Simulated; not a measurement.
# Atoms in HgH₂

HgH₂ (space group P1̄, No. 2), with a = 3.746 Å, b = 3.999 Å, c = 10.890 Å, α = 91.7°, β = 98.4° and γ = 117.7°. This is the relaxed structure, by PBE.

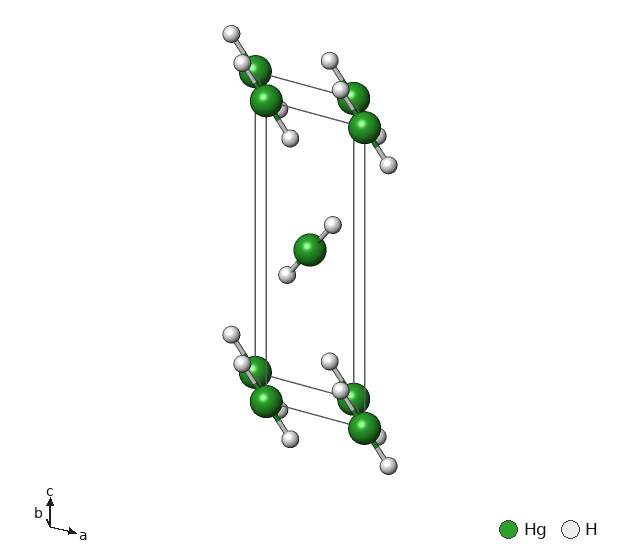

Thin lines mark the conventional cell. Atoms beyond the cell are drawn where they complete the neighbours of those inside.

## Read from the plot

1. By how many H atoms is Hg surrounded, and in which shape?
2. And seen from H: to which atoms is it bound?
3. Which formula do these two numbers give?

## Answers

1. Two H, in a straight line, 1.66 Å away.
2. To one Hg.
3. Each Hg has 2 bonds to H and each H has 1 to Hg, so there are 2/1 = 2 H for each Hg: HgH₂.

The structure was constructed for the calculation and doesn't come from an experiment.

The run (cell relaxation, PBE, HgH2, 6 atoms, k-mesh 6×6×2, cutoff 420 eV) took 76 s on 4 threads of Intel Xeon Platinum 8488C (Sapphire Rapids), shared host.
